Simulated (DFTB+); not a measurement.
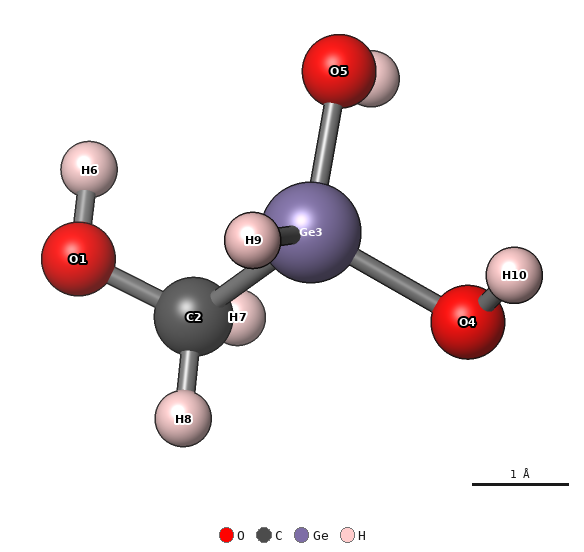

Fig. 1: The structure (ball-and-stick view, seen at a tilt; atoms are numbered from 1 in the order of the input). Sticks mark near contacts. Bond lengths as drawn: C–Ge 1.94 Å, C–H 1.11 to 1.12 Å, C–O 1.34 Å, Ge–H 1.60 Å, Ge–O 1.77 to 1.89 Å and H–O 0.95 to 1.03 Å.

Single-point calculation of CH₆GeO₃

CH₆GeO₃, SMILES O[CH2][GeH]([OH])[OH], computed with GFN1-xTB, R-SCC, dispersion built in (DFTB+ 25.1).

The geometry: force field.

**Input file (dftb_in.hsd)**
```
# GFN1-XTB single point
Geometry = xyzFormat {
  <<< "geo.xyz"
}
Hamiltonian = xTB {
  Method = "GFN1-xTB"
  Filling = Fermi {
    Temperature [Kelvin] = 10
  }
}
Options = {
  WriteResultsTag = Yes
}
ParserOptions = {
  ParserVersion = 14
}
```

**File geo.xyz**
```
11

O     -1.758800    -0.702600     1.011900
C     -0.473800    -0.959600     0.714900
Ge     0.399300     0.622000    -0.003200
O      2.221600     0.240100    -0.315800
O     -0.358400     1.127100    -1.526500
H     -2.267300    -0.559300     0.123100
H     -0.375200    -1.786800    -0.015300
H      0.076500    -1.251500     1.644700
H      0.353500     1.784300     1.092000
H      2.540000     1.079100    -0.618000
H     -0.291900     0.350300    -2.087100
```

Launch command:
```bash
dftb+ > dftb.out
```

**Log**
```
|  DFTB+ development version (commit: a23bfb2)

Reading input file 'dftb_in.hsd'
Parser version: 14

--------------------------------------------------------------------------------

Processed input in HSD format written to 'dftb_pin.hsd'

Starting initialization...
--------------------------------------------------------------------------------
OpenMP threads:              1
Chosen random seed:          572981342
Current stacksize:           unlimited
Mode:                        Static calculation
Self consistent charges:     Yes
SCC-tolerance:                 0.100000E-04
Max. scc iterations:                    100
Shell resolved Hubbard:      Yes
Spin polarisation:           No
Nr. of up electrons:            16.000000
Nr. of down electrons:          16.000000
Periodic boundaries:         No
Electronic solver:           Relatively robust
Mixer:                       Broyden mixer
Mixing parameter:                  0.200000
Nr. of chrg. vec. in memory:            100
Max. SCC-cycles:                        100
tblite library version:      0.3.0
-> parametrization:          GFN1-xTB
-> repulsion:                Yes
-> dispersion:               Yes
-> halogen bonding:          Yes
-> electrostatics:           Yes
   -> isotropic:             Yes
   -> anisotropic:           No
   -> third-order:           Yes
Electronic temperature:              0.316682E-04 H      0.861734E-03 eV
Initial charges:             Set automatically (system chrg:   0.000E+00)
Included shells:             O:  s, p
                             C:  s, p
                            Ge:  s, p, d
                             H:  s, s2
Extra options:
                             Mulliken analysis

--------------------------------------------------------------------------------

***  Geometry step: 0

 iSCC Total electronic   Diff electronic      SCC error
    1   -0.20381187E+02    0.00000000E+00    0.14254265E+01
    2   -0.21086511E+02   -0.20381187E+02    0.89850809E+00
    3   -0.21107492E+02   -0.70532367E+00    0.68822854E+00
    4   -0.21172729E+02   -0.20981528E-01    0.44069950E+00
    5   -0.21079936E+02   -0.65236935E-01    0.47184073E+00
    6   -0.21213485E+02    0.92792966E-01    0.52196540E-01
    7   -0.21214463E+02   -0.13354939E+00    0.21865086E-01
    8   -0.21214352E+02   -0.97719401E-03    0.22520808E-01
    9   -0.21214583E+02    0.11082068E-03    0.88450021E-02
   10   -0.21214594E+02   -0.23116979E-03    0.66582141E-02
   11   -0.21214614E+02   -0.11271987E-04    0.21101728E-02
   12   -0.21214615E+02   -0.19657092E-04    0.46475992E-03
   13   -0.21214615E+02   -0.93257345E-06    0.17992106E-03
   14   -0.21214615E+02   -0.24407001E-08    0.50300655E-04
   15   -0.21214615E+02   -0.56568723E-08    0.12332572E-04
   16   -0.21214615E+02   -0.99452180E-09    0.10775496E-04
   17   -0.21214615E+02   -0.27323921E-10    0.11867778E-06

Total Energy:                      -21.1078360194 H         -574.3734 eV
Extrapolated to 0K:                -21.1078360194 H         -574.3734 eV
Total Mermin free energy:          -21.1078360194 H         -574.3734 eV
Force related energy:              -21.1078360194 H         -574.3734 eV

--------------------------------------------------------------------------------
--------------------------------------------------------------------------------
SCC                                    +       0.02 ( 85.4%)       0.05 ( 94.2%)
--------------------------------------------------------------------------------
Missing                                +       0.00 ( 14.6%)       0.00 (  5.8%)
Total                                  =       0.03 (100.0%)       0.05 (100.0%)
--------------------------------------------------------------------------------
```

**File detailed.out**
```
Fermi distribution function

Calculation with static geometry

********************************************************************************
 iSCC Total electronic   Diff electronic      SCC error
   17   -0.21214615E+02   -0.27323921E-10    0.11867778E-06
********************************************************************************

 Total charge:    -0.00000000

 Atomic gross charges (e)
 Atom           Charge
    1      -0.52912259
    2       0.15587716
    3       0.51630747
    4      -0.60400845
    5      -0.58091384
    6       0.33895775
    7       0.01330366
    8       0.04014619
    9      -0.03846101
   10       0.34427172
   11       0.34364193

Nr. of electrons (up):     32.00000000
Atom populations (up)
 Atom       Population
    1       6.52912259
    2       3.84412284
    3       3.48369253
    4       6.60400845
    5       6.58091384
    6       0.66104225
    7       0.98669634
    8       0.95985381
    9       1.03846101
   10       0.65572828
   11       0.65635807

l-shell populations (up)
 Atom Sh.   l       Population
    1   1   0       1.69004923
    1   2   1       4.83907336
    2   1   0       1.00099325
    2   2   1       2.84312959
    3   1   0       1.32944567
    3   2   1       1.62004561
    3   3   2       0.53420125
    4   1   0       1.72989879
    4   2   1       4.87410966
    5   1   0       1.71662285
    5   2   1       4.86429099
    6   1   0       0.61942627
    6   2   0       0.04161598
    7   1   0       0.96969765
    7   2   0       0.01699869
    8   1   0       0.94011269
    8   2   0       0.01974112
    9   1   0       1.03639877
    9   2   0       0.00206224
   10   1   0       0.62475563
   10   2   0       0.03097265
   11   1   0       0.62402103
   11   2   0       0.03233704

Orbital populations (up)
 Atom Sh.   l   m       Population  Label
    1   1   0   0       1.69004923  s
    1   2   1  -1       1.91546346  p_y
    1   2   1   0       1.56358987  p_z
    1   2   1   1       1.36002002  p_x
    2   1   0   0       1.00099325  s
    2   2   1  -1       1.02557018  p_y
    2   2   1   0       1.00970905  p_z
    2   2   1   1       0.80785037  p_x
    3   1   0   0       1.32944567  s
    3   2   1  -1       0.67618058  p_y
    3   2   1   0       0.51645844  p_z
    3   2   1   1       0.42740659  p_x
    3   3   2  -2       0.06783995  d_xy
    3   3   2  -1       0.15041282  d_yz
    3   3   2   0       0.15303555  d_z2
    3   3   2   1       0.07137984  d_xz
    3   3   2   2       0.09153309  d_x2-y2
    4   1   0   0       1.72989879  s
    4   2   1  -1       1.52065043  p_y
    4   2   1   0       1.80421676  p_z
    4   2   1   1       1.54924247  p_x
    5   1   0   0       1.71662285  s
    5   2   1  -1       1.57349064  p_y
    5   2   1   0       1.48525653  p_z
    5   2   1   1       1.80554382  p_x
    6   1   0   0       0.61942627  s
    6   2   0   0       0.04161598  s2
    7   1   0   0       0.96969765  s
    7   2   0   0       0.01699869  s2
    8   1   0   0       0.94011269  s
    8   2   0   0       0.01974112  s2
    9   1   0   0       1.03639877  s
    9   2   0   0       0.00206224  s2
   10   1   0   0       0.62475563  s
   10   2   0   0       0.03097265  s2
   11   1   0   0       0.62402103  s
   11   2   0   0       0.03233704  s2

Fermi level:                        -0.3078399788 H           -8.3768 eV
Band energy:                       -18.8898998634 H         -514.0203 eV
TS:                                  0.0000000000 H            0.0000 eV
Band free energy (E-TS):           -18.8898998634 H         -514.0203 eV
Extrapolated E(0K):                -18.8898998634 H         -514.0203 eV
Input / Output electrons (q):     32.0000000000     32.0000000000

Energy H0:                         -21.3605120679 H         -581.2491 eV
Energy SCC:                          0.1458972578 H            3.9701 eV
Total Electronic energy:           -21.2146148101 H         -577.2790 eV
Repulsive energy:                    0.1099276037 H            2.9913 eV
Halogen correction energy:           0.0000000000 H            0.0000 eV
Total energy:                      -21.1078360194 H         -574.3734 eV
Extrapolated to 0:                 -21.1078360194 H         -574.3734 eV
Total Mermin free energy:          -21.1078360194 H         -574.3734 eV
Force related energy:              -21.1078360194 H         -574.3734 eV

Non-constrained calculation

SCC converged

Dipole moment:   -0.21569437   -0.33151423   -1.03300756 au
Dipole moment:   -0.54824044   -0.84262520   -2.62564354 Debye
```

**File band.out**
```
 KPT            1  SPIN            1  KWEIGHT    1.0000000000000000
     1    -21.5375  2.00000
     2    -20.6340  2.00000
     3    -20.1303  2.00000
     4    -18.1733  2.00000
     5    -17.5422  2.00000
     6    -16.7167  2.00000
     7    -16.0666  2.00000
     8    -15.7490  2.00000
     9    -15.4634  2.00000
    10    -15.1195  2.00000
    11    -14.3962  2.00000
    12    -14.1979  2.00000
    13    -13.4763  2.00000
    14    -13.2872  2.00000
    15    -13.0641  2.00000
    16    -11.4561  2.00000
    17     -5.2974  0.00000
    18     -5.0599  0.00000
    19     -4.9086  0.00000
    20     -4.6921  0.00000
    21     -4.0379  0.00000
    22     -3.7308  0.00000
    23     -2.4555  0.00000
    24     -2.0962  0.00000
    25     -1.5858  0.00000
    26     -0.6340  0.00000
    27     -0.5446  0.00000
    28      0.5385  0.00000
    29      3.4497  0.00000
    30      4.3192  0.00000
    31      5.7646  0.00000
    32      7.1545  0.00000
    33      7.3998  0.00000
    34      9.5826  0.00000
    35     10.6024  0.00000
    36     11.5285  0.00000
    37     16.3498  0.00000
```

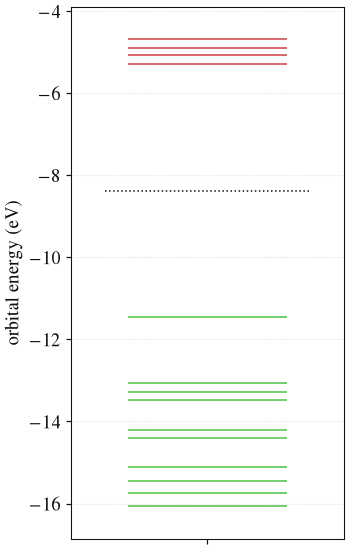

Fig. 2: Orbital energies near the frontier; the dotted line parts filled from empty levels, and levels within 0.02 eV of each other stand side by side. Highest filled −11.46 eV, lowest empty −5.30 eV, 6.16 eV apart.

**Results in brief**

- outcome: converged
- Mermin free energy: −21.107836 hartree
- basis functions: 37
- HOMO: −11.46 eV
- LUMO: −5.30 eV
- dipole moment: 2.81 D
- hardware: 1 thread of Intel Xeon (Sapphire Rapids), 64 GiB of memory available, shared host
- peak memory: 0.073 GiB

Settings chosen away from the usual ones: electronic_temperature.

The DFTB+ run behind this (11 atoms in its input) took 0.13 s of wall time on one thread of Intel Xeon Platinum 8488C (Sapphire Rapids). The machine was shared with other jobs.
